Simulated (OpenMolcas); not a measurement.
**CH3OSb (SMILES [CH2]1[O][SbH]1): HF/ANO-RCC-VTZP (DKH2, RICD fitting, C-PCM cyclohexane)**

What is the energy difference between two shapes of CH3OSb at HF/ANO-RCC-VTZP (DKH2, RICD fitting, C-PCM cyclohexane)? 

Program for the calculation: OpenMolcas 26.06.

8 further runs of the same task are left out: 1 for a known fault of the program, 1 that didn't finish, 6 set aside as unsound or not needed.

**1. The molecule**

The species is CH3OSb (6 atoms), meant as a singlet with charge 0. As SMILES, `[CH2]1[O][SbH]1`. The shape comes from GFN2-xTB, which is rough for such elements, and wasn't checked as a minimum.

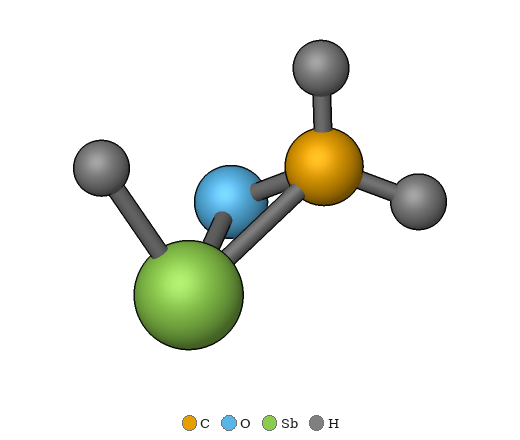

Viewed from a chosen angle; carbon amber, oxygen blue, antimony green, hydrogen grey.

**2. A single-point energy at HF/ANO-RCC-VTZP (DKH2, RICD fitting, C-PCM cyclohexane)**

struct.xyz

```xyz
6

C      0.035700    -0.228170    -0.656140
O     -0.880680    -0.772100     0.213590
Sb     0.632170    -0.170230     1.377760
H     -0.270480     0.694700    -1.134320
H      0.522200    -0.937290    -1.316660
H     -0.038910     1.413090     1.515770
```

mol.inp

```
* CH3OSb Hartree-Fock

&GATEWAY
 Coord
 struct.xyz
 Basis
 ANO-RCC-VTZP
 Group
 NoSym
 RICD
 RF-Input
 PCM-Model
 Solvent=cyclohexane
 Conductor
 End of RF-Input

&SEWARD

&SCF
 PrOrbitals
 0
```

On the command line:

```
$ export MOLCAS_MEM=1860
$ pymolcas mol.inp > mol.log
```

The log of the run:

```text
--- Start Module: gateway ---
[...]
--- Stop Module: gateway /rc=_RC_ALL_IS_WELL_ ---
[...]
--- Start Module: seward ---
[...]
      Basis functions          170
--- Stop Module: seward /rc=_RC_ALL_IS_WELL_ ---
[...]
--- Start Module: scf ---
[...]
       Convergence after  13 Iterations
[...]
::    Total SCF energy                              -6591.0190649443
[...]
      Total spin, S                                     0.0000000000
[...]
      Total electronic charge=   68.000000
      Total            charge=   -0.000000
[...]
      Dipole Moment (debye):
      Origin of the operator (angstrom)=    0.4146   -0.2270    1.0609
                   X=  2.3661E+00               Y=  8.8872E-01               Z=  1.9404E-01           Total=  2.5349E+00
      Quadrupole Moment (debye*angstrom):
[...]
--- Stop Module: scf /rc=_RC_ALL_IS_WELL_ ---
[...]
```

Run time: 60 s. Hardware: 1 thread of Arm Neoverse V1, shared host; peak memory 0.37 GiB.

**3. The distorted shape**

struct.xyz

```xyz
6

C      0.035837    -0.244279    -0.650141
O     -0.861014    -0.738235     0.224021
Sb     0.650458    -0.183462     1.390694
H     -0.320921     0.677818    -1.130102
H      0.528656    -0.940357    -1.289786
H     -0.029118     1.439267     1.528829
```

mol.inp

```
>>> EXPORT MOLCAS_PRINT=2
&GATEWAY
Coord=struct.xyz
Basis=ANO-RCC-VTZP
Group=NoSym
RICD
RF-Input
PCM-Model
Solvent=cyclohexane
Conductor
End of RF-Input
&SEWARD
&SCF
PrOrbitals=0
```

On the command line:

```
$ export MOLCAS_MEM=1860
$ pymolcas mol.inp > mol.log
```

The log of the run:

```text
--- Start Module: gateway ---
[...]
--- Stop Module: gateway /rc=_RC_ALL_IS_WELL_ ---
[...]
--- Start Module: seward ---
[...]
      Basis functions          170
--- Stop Module: seward /rc=_RC_ALL_IS_WELL_ ---
[...]
--- Start Module: scf ---
[...]
       Convergence after  13 Iterations
[...]
::    Total SCF energy                              -6591.0165687975
[...]
      Total spin, S                                     0.0000000000
[...]
      Total electronic charge=   68.000000
      Total            charge=   -0.000000
[...]
      Dipole Moment (debye):
      Origin of the operator (angstrom)=    0.4310   -0.2352    1.0731
                   X=  2.2337E+00               Y=  5.7065E-01               Z=  7.5390E-02           Total=  2.3067E+00
      Quadrupole Moment (debye*angstrom):
[...]
--- Stop Module: scf /rc=_RC_ALL_IS_WELL_ ---
[...]
```

Run time: 59 s. Hardware: 1 thread of Arm Neoverse V1, shared host; peak memory 0.37 GiB.

**4. Results**

At HF/ANO-RCC-VTZP (DKH2, RICD fitting, C-PCM cyclohexane):

```
                              quantity           value
             first shape: total energy  -6591.01906 Eh
            first shape: dipole moment          2.53 D
              first shape: HOMO energy        -9.17 eV
              first shape: LUMO energy         1.08 eV
            first shape: HOMO–LUMO gap        10.25 eV
         distorted shape: total energy  -6591.01657 Eh
        distorted shape: dipole moment          2.31 D
          distorted shape: HOMO energy        -9.02 eV
          distorted shape: LUMO energy         1.14 eV
        distorted shape: HOMO–LUMO gap        10.16 eV
energy change with the atoms displaced        0.068 eV
```

In words: With the atoms displaced the energy rises by 0.07 eV (1.6 kcal/mol). The first shape isn't relaxed at this level, so the change isn't measured from a minimum. Mulliken charges (first shape) run from -0.62 on O2 to +0.59 on Sb3.
